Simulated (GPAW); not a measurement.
# Screening of a field by 2H-TiI2 monolayer, part 2 of 2

How does 2H-TiI2 monolayer screen a perpendicular field?

GPAW 26.7.0; GPAW, PAW setups; layer in a repeated cell with vacuum, relaxation of atoms and in-plane cell (the session's first sound run).

So far, dipole along the normal (e·Å): step 2 (relaxing the atoms) -9.8e-5; step 3 (plane waves, PBE) -1.0e-4; step 4 (In a field) -0.0801.

## 5. Field on

Level of this step: GPAW, PAW setups; slab in vacuum (GPAW).

The input, run.py:

```python
import json
import numpy as np
from ase import Atoms
from gpaw import GPAW, PW
from gpaw.external import ConstantElectricField

slab = Atoms(
    ['I', 'Ti', 'I'],
    positions=[
        [0.00000, 2.17401, 7.00000],
        [0.00000, -0.00000, 8.81434],
        [0.00000, 2.17401, 10.62868]],
    cell=[[3.76548, 0.0, 0.0], [-1.88274, 3.261, 0.0], [0.0, 0.0, 17.6287]],
    pbc=[True, True, False])

slab.calc = GPAW(mode=PW(400), xc='PBE', kpts={'size': (9, 9, 1), 'gamma': True},
                 occupations={'name': 'fermi-dirac', 'width': 0.05}, nbands='160%',
                 convergence={'density': 1e-05}, maxiter=200,
                 poissonsolver={'dipolelayer': 'xy'},
                 external=ConstantElectricField(-0.1, [0, 0, 1]),
                 symmetry={'tolerance': 1e-3}, txt='slab.txt')
result = {}
energy = slab.get_potential_energy()
fermi = slab.calc.get_fermi_level()
v = slab.calc.get_electrostatic_potential().mean((0, 1)) - fermi
n = slab.calc.get_pseudo_density().mean((0, 1))
L = slab.cell[2, 2]
z = np.arange(len(v)) * L / len(v)
low, high = slab.positions[:, 2].min(), slab.positions[:, 2].max()
below, above = np.interp([low - 4.8, high + 4.8], z, v)
slopes = [np.interp(x, z, np.gradient(v, z)) for x in (low - 4.8, high + 4.8)]
eps = np.array([[slab.calc.get_eigenvalues(k, s) for k in range(len(slab.calc.get_ibz_k_points()))]
                for s in range(slab.calc.get_number_of_spins())]) - fermi
top, bottom = eps[eps < 0].max(), eps[eps > 0].min()
dipole = slab.get_dipole_moment()[2]
print(f'energy {energy:.4f} eV, Fermi level {fermi:.4f} eV, dipole {dipole:.5f} e A')
print(f'potential 4.8 A off the faces, from the Fermi level: lower {below:.4f} eV, upper {above:.4f} eV')
print(f'slope of the potential there: lower {slopes[0]:.5f}, upper {slopes[1]:.5f} eV/A')
print(f'nearest levels on the mesh: {top:.4f} and {bottom:.4f} eV')
print('magnetic moment', round(slab.get_magnetic_moment(), 3))
result.update(energy=energy, fermi=fermi, dipole=dipole, below=below, above=above, slopes=slopes, edges=[top, bottom],
              z=z.tolist(), v=v.tolist(), n=n.tolist(), positions=slab.positions.tolist(),
              forces=slab.get_forces(apply_constraint=False).tolist(), moments=slab.get_magnetic_moments().tolist())
json.dump(result, open('result.json', 'w'))
```

The run is started by

```console
$ OMP_NUM_THREADS=1 OPENBLAS_NUM_THREADS=1 python run.py
```

The log of the run:

```text
energy -11.5820 eV, Fermi level 0.8766 eV, dipole -0.04005 e A
potential 4.8 A off the faces, from the Fermi level: lower 3.0888 eV, upper 3.6792 eV
slope of the potential there: lower -0.00025, upper 0.00039 eV/A
nearest levels on the mesh: -0.2901 and 0.3875 eV
magnetic moment 0.0
```

Run time: 39 s. Hardware: 1 thread of INTEL XEON PLATINUM 8581C at 2.30GHz (Emerald Rapids), shared host; peak memory 0.27 GiB.

This step gave:

```yaml
dipole_along_the_normal: -0.04005 e·Å
levels_nearest_the_fermi_level_on_the_mesh: -0.2901, 0.3875 eV from the Fermi level
potential_below_the_slab_the_applied_field_s_own_ramp_left_out: 3.089 eV from the Fermi level
potential_above_the_slab_the_applied_field_s_own_ramp_left_out: 3.679 eV from the Fermi level
```

Electrostatic potential energy of an electron (without an applied field's), less the Fermi level, planar mean against z:

```
z (Å)  electrostatic potential energy of an electron (without an applied field's), less the Fermi level, planar mean (eV)
    0                                                                                                                3.38
    2                                                                                                                3.09
    4                                                                                                                3.08
    6                                                                                                              -0.175
    8                                                                                                               -3.98
   10                                                                                                               -7.06
   12                                                                                                                2.53
   14                                                                                                                3.67
   16                                                                                                                3.68
```

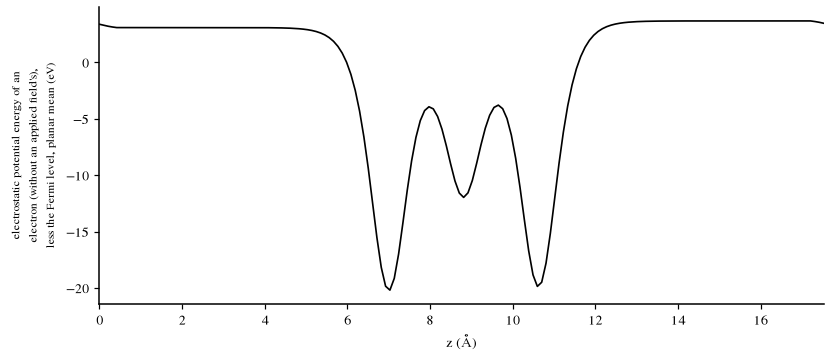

Electrostatic potential energy of an electron (without an applied field's), less the Fermi level, planar mean against z.

The dipole is now -0.0401 e Å, against -1.0e-4 in the run without a field.

## 6. Field on

run.py: that of step 5 with these lines changed.

```diff
@@ -19,3 +19,3 @@
                  poissonsolver={'dipolelayer': 'xy'},
-                 external=ConstantElectricField(-0.1, [0, 0, 1]),
+                 external=ConstantElectricField(-0.05, [0, 0, 1]),
                  symmetry={'tolerance': 1e-3}, txt='slab.txt')
```

The log of the run:

```text
energy -11.5805 eV, Fermi level 0.8771 eV, dipole -0.02003 e A
potential 4.8 A off the faces, from the Fermi level: lower 3.2356 eV, upper 3.5308 eV
slope of the potential there: lower -0.00028, upper 0.00035 eV/A
nearest levels on the mesh: -0.2901 and 0.3874 eV
magnetic moment 0.0
```

The job ended after 39 s (1 thread; peak memory 0.27 GiB).

Table of electrostatic potential energy of an electron (without an applied field's), less the Fermi level, planar mean by z:

```
z (Å)  electrostatic potential energy of an electron (without an applied field's), less the Fermi level, planar mean (eV)
    0                                                                                                                3.38
    1                                                                                                                3.24
    2                                                                                                                3.24
    3                                                                                                                3.24
    4                                                                                                                3.23
    5                                                                                                                3.06
    6                                                                                                             -0.0501
    7                                                                                                               -20.0
    8                                                                                                               -3.94
    9                                                                                                               -10.7
   10                                                                                                               -7.11
   11                                                                                                               -12.7
   12                                                                                                                2.39
   13                                                                                                                3.47
   14                                                                                                                3.53
   15                                                                                                                3.53
   16                                                                                                                3.53
   17                                                                                                                3.53
```

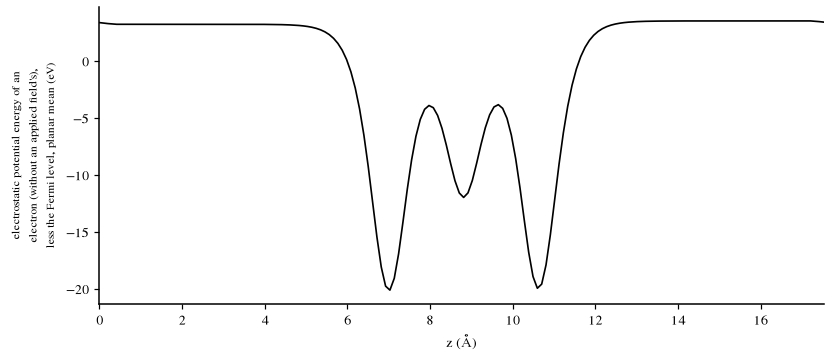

Electrostatic potential energy of an electron (without an applied field's), less the Fermi level, planar mean, plotted against z.

## 7. Field on

run.py: that of step 6 with these lines changed.

```diff
@@ -19,3 +19,3 @@
                  poissonsolver={'dipolelayer': 'xy'},
-                 external=ConstantElectricField(-0.05, [0, 0, 1]),
+                 external=ConstantElectricField(0.05, [0, 0, 1]),
                  symmetry={'tolerance': 1e-3}, txt='slab.txt')
```

The log of the run:

```text
energy -11.5805 eV, Fermi level 0.8771 eV, dipole 0.02003 e A
potential 4.8 A off the faces, from the Fermi level: lower 3.5308 eV, upper 3.2356 eV
slope of the potential there: lower -0.00035, upper 0.00028 eV/A
nearest levels on the mesh: -0.2901 and 0.3874 eV
magnetic moment 0.0
```

It took 40 s on 1 thread; peak memory 0.27 GiB.

## 8. In a field

run.py: that of step 7 with these lines changed.

```diff
@@ -19,3 +19,3 @@
                  poissonsolver={'dipolelayer': 'xy'},
-                 external=ConstantElectricField(0.05, [0, 0, 1]),
+                 external=ConstantElectricField(0.1, [0, 0, 1]),
                  symmetry={'tolerance': 1e-3}, txt='slab.txt')
```

The log of the run:

```text
energy -11.5820 eV, Fermi level 0.8766 eV, dipole 0.04005 e A
potential 4.8 A off the faces, from the Fermi level: lower 3.6792 eV, upper 3.0888 eV
slope of the potential there: lower -0.00039, upper 0.00025 eV/A
nearest levels on the mesh: -0.2901 and 0.3875 eV
magnetic moment 0.0
```

Run time: 40 s. Hardware: 1 thread; peak memory 0.27 GiB.

The dipole is now 0.0401 e Å, against -1.0e-4 in the run without a field.

## 9. Field on

run.py: that of step 8 with these lines changed.

```diff
@@ -19,3 +19,3 @@
                  poissonsolver={'dipolelayer': 'xy'},
-                 external=ConstantElectricField(0.1, [0, 0, 1]),
+                 external=ConstantElectricField(0.2, [0, 0, 1]),
                  symmetry={'tolerance': 1e-3}, txt='slab.txt')
```

The log of the run:

```text
energy -11.5880 eV, Fermi level 0.8746 eV, dipole 0.08013 e A
potential 4.8 A off the faces, from the Fermi level: lower 3.9777 eV, upper 2.7966 eV
slope of the potential there: lower -0.00049, upper 0.00021 eV/A
nearest levels on the mesh: -0.2897 and 0.3879 eV
magnetic moment 0.0
```

It took 40 s on 1 thread; peak memory 0.27 GiB.

The dipole is now 0.0801 e Å, against -1.0e-4 in the run without a field.

## 10. In a field

run.py: that of step 9 with these lines changed.

```diff
@@ -19,3 +19,3 @@
                  poissonsolver={'dipolelayer': 'xy'},
-                 external=ConstantElectricField(0.2, [0, 0, 1]),
+                 external=ConstantElectricField(0.3, [0, 0, 1]),
                  symmetry={'tolerance': 1e-3}, txt='slab.txt')
```

The log of the run:

```text
energy -11.5980 eV, Fermi level 0.8711 eV, dipole 0.12027 e A
potential 4.8 A off the faces, from the Fermi level: lower 4.2789 eV, upper 2.5061 eV
slope of the potential there: lower -0.00064, upper 0.00017 eV/A
nearest levels on the mesh: -0.2891 and 0.3886 eV
magnetic moment 0.0
```

Elapsed: 40 s, on 1 thread; peak memory 0.27 GiB.

The dipole is now 0.120 e Å, against -1.0e-4 in the run without a field.

## 11. The series

The members are put on one axis.

This step: induced dipole against applied field (GPAW 26.7.0).

The dipole along the normal by field:

```
field (V/Å)  dipole along the normal (e·Å)
     -0.200                        -0.0801
     -0.100                        -0.0401
     -0.050                        -0.0200
      0.000                        -1.0e-4
      0.050                         0.0200
      0.100                         0.0401
      0.200                         0.0801
      0.300                          0.120
```

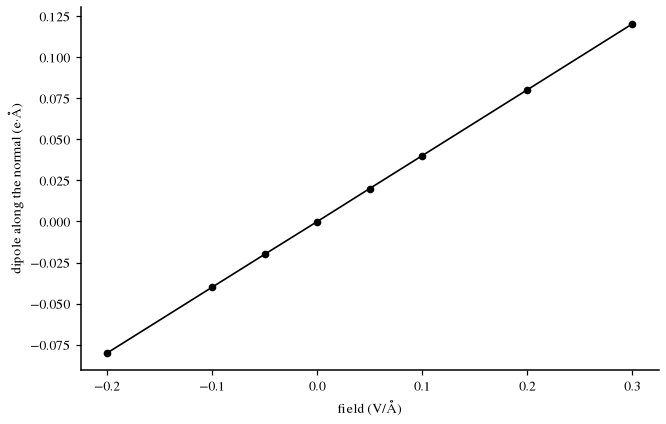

Dipole along the normal, plotted against field.

## 12. A changed run

One more run, with changed settings.

This step: GPAW, PAW setups; slab in vacuum (GPAW 26.7.0).

run.py: that of step 10 with these lines changed.

```diff
@@ -4,3 +4,2 @@
 from gpaw import GPAW, PW
-from gpaw.external import ConstantElectricField
 
@@ -17,5 +16,4 @@
                  occupations={'name': 'fermi-dirac', 'width': 0.05}, nbands='160%',
-                 convergence={'density': 1e-05}, maxiter=200,
+                 convergence={'density': 1e-05}, maxiter=100,
                  poissonsolver={'dipolelayer': 'xy'},
-                 external=ConstantElectricField(0.3, [0, 0, 1]),
                  symmetry={'tolerance': 1e-3}, txt='slab.txt')
@@ -29,4 +27,4 @@
 low, high = slab.positions[:, 2].min(), slab.positions[:, 2].max()
-below, above = np.interp([low - 4.8, high + 4.8], z, v)
-slopes = [np.interp(x, z, np.gradient(v, z)) for x in (low - 4.8, high + 4.8)]
+below, above = np.interp([low - 1.0, high + 1.0], z, v)
+slopes = [np.interp(x, z, np.gradient(v, z)) for x in (low - 1.0, high + 1.0)]
 eps = np.array([[slab.calc.get_eigenvalues(k, s) for k in range(len(slab.calc.get_ibz_k_points()))]
@@ -36,3 +34,3 @@
 print(f'energy {energy:.4f} eV, Fermi level {fermi:.4f} eV, dipole {dipole:.5f} e A')
-print(f'potential 4.8 A off the faces, from the Fermi level: lower {below:.4f} eV, upper {above:.4f} eV')
+print(f'potential 1.0 A off the faces, from the Fermi level: lower {below:.4f} eV, upper {above:.4f} eV')
 print(f'slope of the potential there: lower {slopes[0]:.5f}, upper {slopes[1]:.5f} eV/A')
```

The log of the run:

```text
energy -11.5800 eV, Fermi level 0.8773 eV, dipole -0.00010 e A
potential 1.0 A off the faces, from the Fermi level: lower 0.0734 eV, upper 0.0770 eV
slope of the potential there: lower -9.56785, upper 9.56841 eV/A
nearest levels on the mesh: -0.2902 and 0.3874 eV
magnetic moment 0.0
```

Wall time 14 s (1 thread); peak memory 0.19 GiB.

The run finished. A setting was moved off its sound value on purpose, so it serves as a test and not as the result.

The fault put into the input: the potential probed 1 A off the face (probe = 1.0).

## 13. What came out

| Property | Result |
| --- | --- |
| work function, both faces (Fermi level placed in the gap by the smearing) | 3.38 eV |
| ionisation energy from the upper face (highest filled level on the mesh) | 3.68 eV |
| electron affinity from the upper face (lowest empty Kohn-Sham level on the mesh) | 3.00 eV |
| dipole along the normal | -1.0e-4 e Å, near the numerical noise |
| induced dipole per field | 0.401 e Å per V/Å |
| out-of-plane polarisability per area, α/(ε0 A) | 5.91 Å |

What this shows: The field induces 0.401 e Å per V/Å, a polarisable thickness α/(ε0 A) of 5.91 Å beside 3.63 Å between the outermost nuclei. A perfect conductor would give the distance between its two image planes; a dielectric of thickness t gives t(1 - 1/ε). The levels nearest the Fermi level on the mesh lie 0.678 eV apart, so the slab is gapped there: the smearing puts the Fermi level inside the gap, and from either face the ionisation energy is the work function plus 0.29 eV. Both are Kohn-Sham levels on the mesh, and semilocal gaps are too small, so the affinity tends to come out too large and the ionisation energy too small. The induced dipole is linear in the field over this range. With elements this heavy, spin-orbit coupling can move band edges by tenths of an eV. The layer's cell and atoms come from the relaxation; spin-orbit coupling and temperature are left out.

[Logs are printed without paths, hosts, clocks, repeated set-up lines and the standing remarks that a program may print on its own settings, such as how far it seeks lower states.]

[Hosts, paths, dates, database ids (printed as entryN), source tags and the programs' standing remarks are cut or masked in the printed files.]
